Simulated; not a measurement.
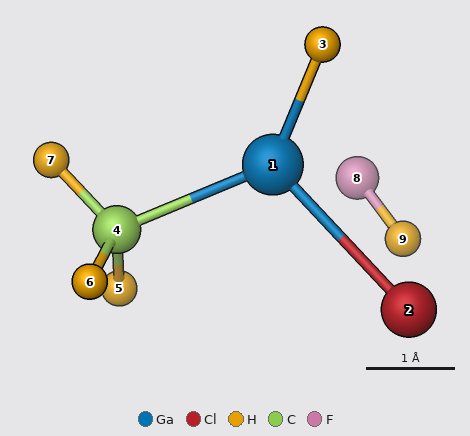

Fig. 1: The starting structure (ball-and-stick view, seen at a tilt; atoms are numbered from 1 in the order of the input). Sticks mark near contacts.

# Molecular dynamics of CH₅ClFGa (part 1 of 3)

CH₅ClFGa, computed with RKS PBE-D4/def2-SVP.

It belongs to a series of runs on one base structure; here: dynamics from the highest image of the converged band. Figures and captions count atoms from 1; the log counts them from 0 in places.

Input
```yaml
crystal:
  periodic: [false, false, false]
  atoms:
    - { symbol: Ga, position_ang: [0.029202, -0.02646, -0.049965] }
    - { symbol: Cl, position_ang: [-0.176841, 0.164034, 2.223255] }
    - { symbol: H, position_ang: [1.510451, 0.236292, -0.491083] }
    - { symbol: C, position_ang: [-1.721495, 0.015149, -0.931002] }
    - { symbol: H, position_ang: [-2.364342, -0.787085, -0.51909] }
    - { symbol: H, position_ang: [-2.208284, 0.989765, -0.725848] }
    - { symbol: H, position_ang: [-1.631685, -0.115438, -2.026889] }
    - { symbol: F, position_ang: [0.178187, -2.114643, 0.667532] }
    - { symbol: H, position_ang: [0.069109, -1.673114, 1.542092] }
basis:
  gaussian: { orbitals: def2-SVP }
hamiltonian:
  xc: pbe
  dispersion: d4
md:
  timestep: 0.5
  n_steps: 200
  ensemble: nve
  temperature: 100.0
  initial_velocities: maxwell_boltzmann
  seed: 7264
```

Machine: 2 threads of Arm Neoverse V1, 24 GiB of memory available, shared host.

Run as:
```bash
dft run input.yaml --threads 2 --pin off --max-ram 3072MiB --backend cpu --events-out ev --progress --plain --runs-dir out
```

The program's output
```
Engine: dft, aarch64-unknown-linux-gnu
Functional definition: PBE
  parameter kappa = 0.804
  parameter beta = 0.06672455060314922
  exchange = pbe_x(kappa = kappa, mu = beta*pi^2/3)
  correlation = pbe_c(beta = beta)
1146 factors; their error is unknown
mean field evaluation 1: about -68697.9593 eV, gradient 6.6e1 eV
mean field evaluation 2: about -68680.9434 eV, gradient 1.0e2 eV
mean field evaluation 4: about -68706.9992 eV, gradient 6.5e0 eV
mean field evaluation 8: about -68707.0847 eV, gradient 3.1e-1 eV
mean field evaluation 16: about -68707.0310 eV, gradient 4.3e-4 eV
mean field -68707.03103913 eV, -2524.9368193898 hartree, gradient 2.7e-5 eV, S^2 0.000000; 0 other end points of the search recorded, 0 dependent functions left out
the calculation of the forces begins
reference -68707.03107754 eV, -2524.9368208013 hartree; 34, 34 occupied and 69, 69 virtual orbitals, 1146 factors
md step     0: t =     0.00 fs  T =   100.0 K  F+E_penalty+E_count = -68707.20710341 eV  E_kin = 0.090482 eV  conserved = -68707.11662141 eV  (28 SCF iters)
these checks for a lower state are left out or cut short: starts, cluster_reference, orbital_swaps, neighbouring_geometries, increment
1146 factors; their error is unknown
mean field -68707.02985589 eV, -2524.9367759063 hartree, gradient 1.4e-5 eV, S^2 0.000000; 0 other end points of the search recorded, 0 dependent functions left out
the calculation of the forces begins
reference -68707.02989429 eV, -2524.9367773176 hartree; 34, 34 occupied and 69, 69 virtual orbitals, 1146 factors
md step     1: t =     0.50 fs  T =    98.6 K  F+E_penalty+E_count = -68707.20580410 eV  E_kin = 0.089199 eV  conserved = -68707.11660465 eV  (29 SCF iters)
[... from here on the SCF iterations and repeated set-up lines of each step are left out, up to the last step ...]
md step     2: t =     1.00 fs  T =    94.6 K  F+E_penalty+E_count = -68707.20216297 eV  E_kin = 0.085623 eV  conserved = -68707.11654031 eV  (28 SCF iters)
md step     3: t =     1.50 fs  T =    89.3 K  F+E_penalty+E_count = -68707.19721551 eV  E_kin = 0.080769 eV  conserved = -68707.11644672 eV  (29 SCF iters)
md step     4: t =     2.00 fs  T =    84.1 K  F+E_penalty+E_count = -68707.19243578 eV  E_kin = 0.076078 eV  conserved = -68707.11635801 eV  (29 SCF iters)
md step     5: t =     2.50 fs  T =    80.6 K  F+E_penalty+E_count = -68707.18920562 eV  E_kin = 0.072895 eV  conserved = -68707.11631054 eV  (28 SCF iters)
md step     6: t =     3.00 fs  T =    79.5 K  F+E_penalty+E_count = -68707.18826288 eV  E_kin = 0.071939 eV  conserved = -68707.11632363 eV  (28 SCF iters)
md step     7: t =     3.50 fs  T =    80.7 K  F+E_penalty+E_count = -68707.18941054 eV  E_kin = 0.073022 eV  conserved = -68707.11638833 eV  (28 SCF iters)
md step     8: t =     4.00 fs  T =    83.1 K  F+E_penalty+E_count = -68707.19164607 eV  E_kin = 0.075172 eV  conserved = -68707.11647399 eV  (29 SCF iters)
md step     9: t =     4.50 fs  T =    85.2 K  F+E_penalty+E_count = -68707.19362525 eV  E_kin = 0.077080 eV  conserved = -68707.11654482 eV  (28 SCF iters)
md step    10: t =     5.00 fs  T =    85.8 K  F+E_penalty+E_count = -68707.19420714 eV  E_kin = 0.077629 eV  conserved = -68707.11657795 eV  (29 SCF iters)
md step    11: t =     5.50 fs  T =    84.3 K  F+E_penalty+E_count = -68707.19282522 eV  E_kin = 0.076257 eV  conserved = -68707.11656788 eV  (29 SCF iters)
md step    12: t =     6.00 fs  T =    80.7 K  F+E_penalty+E_count = -68707.18958624 eV  E_kin = 0.073062 eV  conserved = -68707.11652425 eV  (29 SCF iters)
md step    13: t =     6.50 fs  T =    75.9 K  F+E_penalty+E_count = -68707.18513426 eV  E_kin = 0.068670 eV  conserved = -68707.11646386 eV  (29 SCF iters)
md step    14: t =     7.00 fs  T =    70.7 K  F+E_penalty+E_count = -68707.18039439 eV  E_kin = 0.063990 eV  conserved = -68707.11640394 eV  (29 SCF iters)
md step    15: t =     7.50 fs  T =    66.2 K  F+E_penalty+E_count = -68707.17630095 eV  E_kin = 0.059943 eV  conserved = -68707.11635816 eV  (29 SCF iters)
md step    16: t =     8.00 fs  T =    63.3 K  F+E_penalty+E_count = -68707.17357519 eV  E_kin = 0.057240 eV  conserved = -68707.11633532 eV  (23 SCF iters)
md step    17: t =     8.50 fs  T =    62.2 K  F+E_penalty+E_count = -68707.17257923 eV  E_kin = 0.056240 eV  conserved = -68707.11633926 eV  (23 SCF iters)
md step    18: t =     9.00 fs  T =    62.9 K  F+E_penalty+E_count = -68707.17325081 eV  E_kin = 0.056882 eV  conserved = -68707.11636918 eV  (22 SCF iters)
md step    19: t =     9.50 fs  T =    64.9 K  F+E_penalty+E_count = -68707.17511622 eV  E_kin = 0.058697 eV  conserved = -68707.11641955 eV  (29 SCF iters)
md step    20: t =    10.00 fs  T =    67.3 K  F+E_penalty+E_count = -68707.17738071 eV  E_kin = 0.060900 eV  conserved = -68707.11648066 eV  (29 SCF iters)
md step    21: t =    10.50 fs  T =    69.1 K  F+E_penalty+E_count = -68707.17909299 eV  E_kin = 0.062555 eV  conserved = -68707.11653802 eV  (29 SCF iters)
md step    22: t =    11.00 fs  T =    69.4 K  F+E_penalty+E_count = -68707.17937803 eV  E_kin = 0.062803 eV  conserved = -68707.11657467 eV  (29 SCF iters)
md step    23: t =    11.50 fs  T =    67.6 K  F+E_penalty+E_count = -68707.17770506 eV  E_kin = 0.061130 eV  conserved = -68707.11657489 eV  (29 SCF iters)
md step    24: t =    12.00 fs  T =    63.7 K  F+E_penalty+E_count = -68707.17412386 eV  E_kin = 0.057592 eV  conserved = -68707.11653140 eV  (29 SCF iters)
md step    25: t =    12.50 fs  T =    58.5 K  F+E_penalty+E_count = -68707.16936354 eV  E_kin = 0.052911 eV  conserved = -68707.11645231 eV  (28 SCF iters)
md step    26: t =    13.00 fs  T =    53.4 K  F+E_penalty+E_count = -68707.16469068 eV  E_kin = 0.048327 eV  conserved = -68707.11636339 eV  (29 SCF iters)
md step    27: t =    13.50 fs  T =    50.0 K  F+E_penalty+E_count = -68707.16150196 eV  E_kin = 0.045202 eV  conserved = -68707.11630027 eV  (29 SCF iters)
md step    28: t =    14.00 fs  T =    49.2 K  F+E_penalty+E_count = -68707.16077661 eV  E_kin = 0.044485 eV  conserved = -68707.11629191 eV  (22 SCF iters)
md step    29: t =    14.50 fs  T =    51.2 K  F+E_penalty+E_count = -68707.16264273 eV  E_kin = 0.046299 eV  conserved = -68707.11634339 eV  (22 SCF iters)
md step    30: t =    15.00 fs  T =    55.1 K  F+E_penalty+E_count = -68707.16630094 eV  E_kin = 0.049868 eV  conserved = -68707.11643282 eV  (28 SCF iters)
md step    31: t =    15.50 fs  T =    59.5 K  F+E_penalty+E_count = -68707.17035570 eV  E_kin = 0.053832 eV  conserved = -68707.11652350 eV  (28 SCF iters)
md step    32: t =    16.00 fs  T =    62.8 K  F+E_penalty+E_count = -68707.17337506 eV  E_kin = 0.056792 eV  conserved = -68707.11658273 eV  (28 SCF iters)
md step    33: t =    16.50 fs  T =    63.9 K  F+E_penalty+E_count = -68707.17439849 eV  E_kin = 0.057804 eV  conserved = -68707.11659472 eV  (28 SCF iters)
md step    34: t =    17.00 fs  T =    62.6 K  F+E_penalty+E_count = -68707.17319414 eV  E_kin = 0.056632 eV  conserved = -68707.11656239 eV  (29 SCF iters)
md step    35: t =    17.50 fs  T =    59.4 K  F+E_penalty+E_count = -68707.17022939 eV  E_kin = 0.053728 eV  conserved = -68707.11650102 eV  (29 SCF iters)
md step    36: t =    18.00 fs  T =    55.3 K  F+E_penalty+E_count = -68707.16644211 eV  E_kin = 0.050012 eV  conserved = -68707.11643027 eV  (29 SCF iters)
md step    37: t =    18.50 fs  T =    51.5 K  F+E_penalty+E_count = -68707.16293448 eV  E_kin = 0.046566 eV  conserved = -68707.11636810 eV  (28 SCF iters)
md step    38: t =    19.00 fs  T =    49.0 K  F+E_penalty+E_count = -68707.16068508 eV  E_kin = 0.044357 eV  conserved = -68707.11632780 eV  (23 SCF iters)
md step    39: t =    19.50 fs  T =    48.6 K  F+E_penalty+E_count = -68707.16033144 eV  E_kin = 0.044014 eV  conserved = -68707.11631712 eV  (23 SCF iters)
md step    40: t =    20.00 fs  T =    50.5 K  F+E_penalty+E_count = -68707.16204216 eV  E_kin = 0.045704 eV  conserved = -68707.11633810 eV  (23 SCF iters)
md step    41: t =    20.50 fs  T =    54.3 K  F+E_penalty+E_count = -68707.16548364 eV  E_kin = 0.049097 eV  conserved = -68707.11638709 eV  (29 SCF iters)
md step    42: t =    21.00 fs  T =    59.0 K  F+E_penalty+E_count = -68707.16988269 eV  E_kin = 0.053428 eV  conserved = -68707.11645441 eV  (27 SCF iters)
md step    43: t =    21.50 fs  T =    63.7 K  F+E_penalty+E_count = -68707.17418789 eV  E_kin = 0.057663 eV  conserved = -68707.11652440 eV  (29 SCF iters)
md step    44: t =    22.00 fs  T =    67.1 K  F+E_penalty+E_count = -68707.17732467 eV  E_kin = 0.060748 eV  conserved = -68707.11657684 eV  (29 SCF iters)
md step    45: t =    22.50 fs  T =    68.4 K  F+E_penalty+E_count = -68707.17851433 eV  E_kin = 0.061923 eV  conserved = -68707.11659167 eV  (29 SCF iters)
md step    46: t =    23.00 fs  T =    67.4 K  F+E_penalty+E_count = -68707.17758037 eV  E_kin = 0.061023 eV  conserved = -68707.11655713 eV  (29 SCF iters)
md step    47: t =    23.50 fs  T =    64.8 K  F+E_penalty+E_count = -68707.17511481 eV  E_kin = 0.058636 eV  conserved = -68707.11647909 eV  (29 SCF iters)
md step    48: t =    24.00 fs  T =    61.9 K  F+E_penalty+E_count = -68707.17236754 eV  E_kin = 0.055982 eV  conserved = -68707.11638523 eV  (29 SCF iters)
md step    49: t =    24.50 fs  T =    60.2 K  F+E_penalty+E_count = -68707.17080921 eV  E_kin = 0.054493 eV  conserved = -68707.11631668 eV  (29 SCF iters)
md step    50: t =    25.00 fs  T =    61.0 K  F+E_penalty+E_count = -68707.17150284 eV  E_kin = 0.055196 eV  conserved = -68707.11630715 eV  (23 SCF iters)
md step    51: t =    25.50 fs  T =    64.4 K  F+E_penalty+E_count = -68707.17459386 eV  E_kin = 0.058231 eV  conserved = -68707.11636307 eV  (28 SCF iters)
md step    52: t =    26.00 fs  T =    69.4 K  F+E_penalty+E_count = -68707.17921539 eV  E_kin = 0.062757 eV  conserved = -68707.11645886 eV  (28 SCF iters)
md step    53: t =    26.50 fs  T =    74.4 K  F+E_penalty+E_count = -68707.18387433 eV  E_kin = 0.067322 eV  conserved = -68707.11655227 eV  (28 SCF iters)
md step    54: t =    27.00 fs  T =    77.9 K  F+E_penalty+E_count = -68707.18709314 eV  E_kin = 0.070486 eV  conserved = -68707.11660723 eV  (28 SCF iters)
md step    55: t =    27.50 fs  T =    78.9 K  F+E_penalty+E_count = -68707.18796848 eV  E_kin = 0.071359 eV  conserved = -68707.11660957 eV  (29 SCF iters)
md step    56: t =    28.00 fs  T =    77.2 K  F+E_penalty+E_count = -68707.18641547 eV  E_kin = 0.069851 eV  conserved = -68707.11656489 eV  (29 SCF iters)
md step    57: t =    28.50 fs  T =    73.6 K  F+E_penalty+E_count = -68707.18308728 eV  E_kin = 0.066594 eV  conserved = -68707.11649335 eV  (29 SCF iters)
md step    58: t =    29.00 fs  T =    69.3 K  F+E_penalty+E_count = -68707.17907887 eV  E_kin = 0.062662 eV  conserved = -68707.11641730 eV  (29 SCF iters)
md step    59: t =    29.50 fs  T =    65.4 K  F+E_penalty+E_count = -68707.17557403 eV  E_kin = 0.059218 eV  conserved = -68707.11635607 eV  (29 SCF iters)
md step    60: t =    30.00 fs  T =    63.2 K  F+E_penalty+E_count = -68707.17353644 eV  E_kin = 0.057214 eV  conserved = -68707.11632237 eV  (28 SCF iters)
md step    61: t =    30.50 fs  T =    63.2 K  F+E_penalty+E_count = -68707.17349917 eV  E_kin = 0.057177 eV  conserved = -68707.11632234 eV  (23 SCF iters)
md step    62: t =    31.00 fs  T =    65.3 K  F+E_penalty+E_count = -68707.17546360 eV  E_kin = 0.059108 eV  conserved = -68707.11635537 eV  (29 SCF iters)
md step    63: t =    31.50 fs  T =    69.1 K  F+E_penalty+E_count = -68707.17890688 eV  E_kin = 0.062492 eV  conserved = -68707.11641473 eV  (29 SCF iters)
md step    64: t =    32.00 fs  T =    73.4 K  F+E_penalty+E_count = -68707.18289195 eV  E_kin = 0.066404 eV  conserved = -68707.11648781 eV  (29 SCF iters)
md step    65: t =    32.50 fs  T =    77.1 K  F+E_penalty+E_count = -68707.18627404 eV  E_kin = 0.069717 eV  conserved = -68707.11655695 eV  (29 SCF iters)
md step    66: t =    33.00 fs  T =    78.9 K  F+E_penalty+E_count = -68707.18798667 eV  E_kin = 0.071385 eV  conserved = -68707.11660163 eV  (29 SCF iters)
md step    67: t =    33.50 fs  T =    78.2 K  F+E_penalty+E_count = -68707.18736271 eV  E_kin = 0.070758 eV  conserved = -68707.11660424 eV  (29 SCF iters)
md step    68: t =    34.00 fs  T =    75.0 K  F+E_penalty+E_count = -68707.18440191 eV  E_kin = 0.067844 eV  conserved = -68707.11655808 eV  (29 SCF iters)
md step    69: t =    34.50 fs  T =    70.1 K  F+E_penalty+E_count = -68707.17986164 eV  E_kin = 0.063387 eV  conserved = -68707.11647424 eV  (29 SCF iters)
md step    70: t =    35.00 fs  T =    64.9 K  F+E_penalty+E_count = -68707.17506767 eV  E_kin = 0.058685 eV  conserved = -68707.11638292 eV  (29 SCF iters)
md step    71: t =    35.50 fs  T =    60.9 K  F+E_penalty+E_count = -68707.17144451 eV  E_kin = 0.055123 eV  conserved = -68707.11632191 eV  (28 SCF iters)
md step    72: t =    36.00 fs  T =    59.3 K  F+E_penalty+E_count = -68707.16993898 eV  E_kin = 0.053621 eV  conserved = -68707.11631761 eV  (29 SCF iters)
md step    73: t =    36.50 fs  T =    60.0 K  F+E_penalty+E_count = -68707.17062128 eV  E_kin = 0.054251 eV  conserved = -68707.11636989 eV  (29 SCF iters)
md step    74: t =    37.00 fs  T =    62.1 K  F+E_penalty+E_count = -68707.17268478 eV  E_kin = 0.056232 eV  conserved = -68707.11645269 eV  (29 SCF iters)
md step    75: t =    37.50 fs  T =    64.4 K  F+E_penalty+E_count = -68707.17483695 eV  E_kin = 0.058307 eV  conserved = -68707.11652970 eV  (29 SCF iters)
md step    76: t =    38.00 fs  T =    65.5 K  F+E_penalty+E_count = -68707.17585247 eV  E_kin = 0.059280 eV  conserved = -68707.11657286 eV  (29 SCF iters)
md step    77: t =    38.50 fs  T =    64.6 K  F+E_penalty+E_count = -68707.17501114 eV  E_kin = 0.058439 eV  conserved = -68707.11657232 eV  (29 SCF iters)
md step    78: t =    39.00 fs  T =    61.6 K  F+E_penalty+E_count = -68707.17226523 eV  E_kin = 0.055730 eV  conserved = -68707.11653538 eV  (29 SCF iters)
md step    79: t =    39.50 fs  T =    57.1 K  F+E_penalty+E_count = -68707.16814624 eV  E_kin = 0.051668 eV  conserved = -68707.11647810 eV  (29 SCF iters)
md step    80: t =    40.00 fs  T =    52.1 K  F+E_penalty+E_count = -68707.16352241 eV  E_kin = 0.047104 eV  conserved = -68707.11641813 eV  (28 SCF iters)
md step    81: t =    40.50 fs  T =    47.5 K  F+E_penalty+E_count = -68707.15932303 eV  E_kin = 0.042953 eV  conserved = -68707.11636975 eV  (29 SCF iters)
md step    82: t =    41.00 fs  T =    44.2 K  F+E_penalty+E_count = -68707.15630796 eV  E_kin = 0.039966 eV  conserved = -68707.11634213 eV  (29 SCF iters)
md step    83: t =    41.50 fs  T =    42.6 K  F+E_penalty+E_count = -68707.15491515 eV  E_kin = 0.038576 eV  conserved = -68707.11633938 eV  (29 SCF iters)
md step    84: t =    42.00 fs  T =    42.9 K  F+E_penalty+E_count = -68707.15518972 eV  E_kin = 0.038829 eV  conserved = -68707.11636113 eV  (21 SCF iters)
md step    85: t =    42.50 fs  T =    44.6 K  F+E_penalty+E_count = -68707.15678755 eV  E_kin = 0.040384 eV  conserved = -68707.11640309 eV  (28 SCF iters)
md step    86: t =    43.00 fs  T =    47.1 K  F+E_penalty+E_count = -68707.15904558 eV  E_kin = 0.042588 eV  conserved = -68707.11645728 eV  (29 SCF iters)
md step    87: t =    43.50 fs  T =    49.3 K  F+E_penalty+E_count = -68707.16111342 eV  E_kin = 0.044601 eV  conserved = -68707.11651214 eV  (28 SCF iters)
md step    88: t =    44.00 fs  T =    50.4 K  F+E_penalty+E_count = -68707.16214036 eV  E_kin = 0.045586 eV  conserved = -68707.11655398 eV  (28 SCF iters)
md step    89: t =    44.50 fs  T =    49.7 K  F+E_penalty+E_count = -68707.16149733 eV  E_kin = 0.044929 eV  conserved = -68707.11656864 eV  (28 SCF iters)
md step    90: t =    45.00 fs  T =    46.9 K  F+E_penalty+E_count = -68707.15899475 eV  E_kin = 0.042448 eV  conserved = -68707.11654657 eV  (29 SCF iters)
md step    91: t =    45.50 fs  T =    42.6 K  F+E_penalty+E_count = -68707.15502208 eV  E_kin = 0.038533 eV  conserved = -68707.11648860 eV  (28 SCF iters)
md step    92: t =    46.00 fs  T =    37.7 K  F+E_penalty+E_count = -68707.15052237 eV  E_kin = 0.034113 eV  conserved = -68707.11640946 eV  (29 SCF iters)
md step    93: t =    46.50 fs  T =    33.6 K  F+E_penalty+E_count = -68707.14674850 eV  E_kin = 0.030412 eV  conserved = -68707.11633670 eV  (29 SCF iters)
md step    94: t =    47.00 fs  T =    31.5 K  F+E_penalty+E_count = -68707.14483761 eV  E_kin = 0.028538 eV  conserved = -68707.11629943 eV  (21 SCF iters)
md step    95: t =    47.50 fs  T =    32.1 K  F+E_penalty+E_count = -68707.14536786 eV  E_kin = 0.029054 eV  conserved = -68707.11631392 eV  (21 SCF iters)
md step    96: t =    48.00 fs  T =    35.1 K  F+E_penalty+E_count = -68707.14811357 eV  E_kin = 0.031739 eV  conserved = -68707.11637427 eV  (23 SCF iters)
md step    97: t =    48.50 fs  T =    39.4 K  F+E_penalty+E_count = -68707.15213472 eV  E_kin = 0.035679 eV  conserved = -68707.11645557 eV  (29 SCF iters)
md step    98: t =    49.00 fs  T =    43.8 K  F+E_penalty+E_count = -68707.15615451 eV  E_kin = 0.039627 eV  conserved = -68707.11652717 eV  (29 SCF iters)
md step    99: t =    49.50 fs  T =    46.9 K  F+E_penalty+E_count = -68707.15902912 eV  E_kin = 0.042462 eV  conserved = -68707.11656680 eV  (28 SCF iters)
md step   100: t =    50.00 fs  T =    48.1 K  F+E_penalty+E_count = -68707.16009862 eV  E_kin = 0.043531 eV  conserved = -68707.11656734 eV  (29 SCF iters)
md step   101: t =    50.50 fs  T =    47.3 K  F+E_penalty+E_count = -68707.15931136 eV  E_kin = 0.042776 eV  conserved = -68707.11653498 eV  (29 SCF iters)
md step   102: t =    51.00 fs  T =    44.9 K  F+E_penalty+E_count = -68707.15713987 eV  E_kin = 0.040656 eV  conserved = -68707.11648349 eV  (29 SCF iters)
md step   103: t =    51.50 fs  T =    41.9 K  F+E_penalty+E_count = -68707.15437387 eV  E_kin = 0.037946 eV  conserved = -68707.11642762 eV  (28 SCF iters)
md step   104: t =    52.00 fs  T =    39.2 K  F+E_penalty+E_count = -68707.15188462 eV  E_kin = 0.035505 eV  conserved = -68707.11637994 eV  (29 SCF iters)
md step   105: t =    52.50 fs  T =    37.7 K  F+E_penalty+E_count = -68707.15042032 eV  E_kin = 0.034071 eV  conserved = -68707.11634981 eV  (29 SCF iters)
md step   106: t =    53.00 fs  T =    37.7 K  F+E_penalty+E_count = -68707.15045856 eV  E_kin = 0.034117 eV  conserved = -68707.11634187 eV  (23 SCF iters)
```

Timing: the PBE-D4/def2-SVP dynamics run behind this (9 atoms in its input) needed 5.8 min on 2 threads of Arm Neoverse V1. The machine was shared, so the time is rough. The program was a development build.
